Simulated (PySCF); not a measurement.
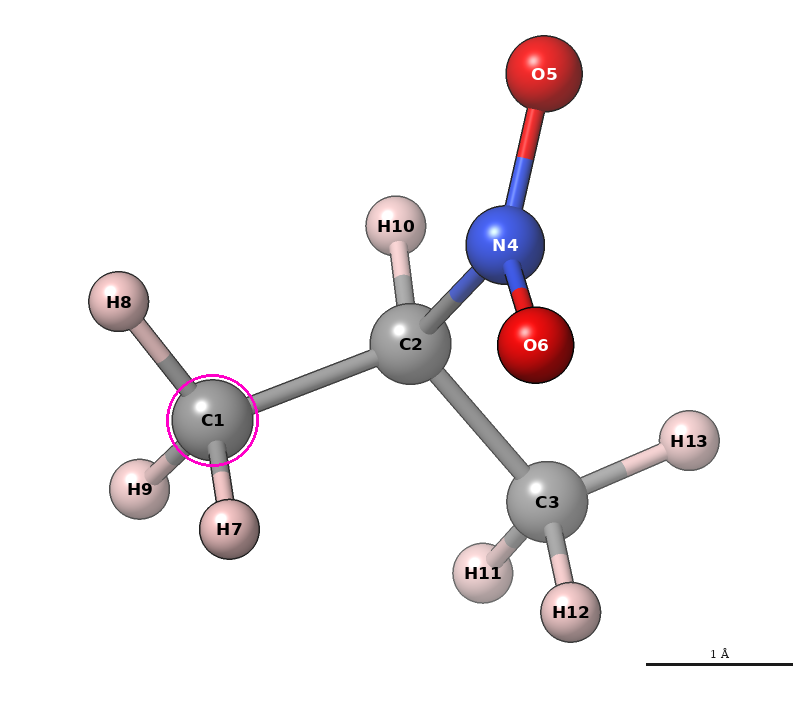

Orthographic view. Distant atoms are faded towards the background colour. The geometry was computed by an optimisation with PBE0-D3(BJ)/def2-SVP. No frequency run is at hand to confirm it as a minimum.

Q: Which atoms are bonded to the circled atom?

A: The circled atom is C1; it is bonded to C2, H7, H8, H9.

Q: Of C2 and N4, which is nearer the viewer?

A: N4; the bond to C2 points away from the viewer, so it looks shorter than its 1.51 Å.

Q: Which atom is nearest the viewer?

A: O6, 1.9 Å in front of the mean position.

Q: What is the shortest path along bonds from the circled atom to O6?

A: C1–C2–N4–O6, 3 bonds; through space the two are 2.86 Å apart.

Timing: the PBE0-D3(BJ)/def2-SVP geometry optimisation behind this (13 atoms in its input) took 36 s of wall time on one thread of Intel Xeon Platinum 8259CL, with a peak memory of 0.51 GiB. The host was shared with other jobs.
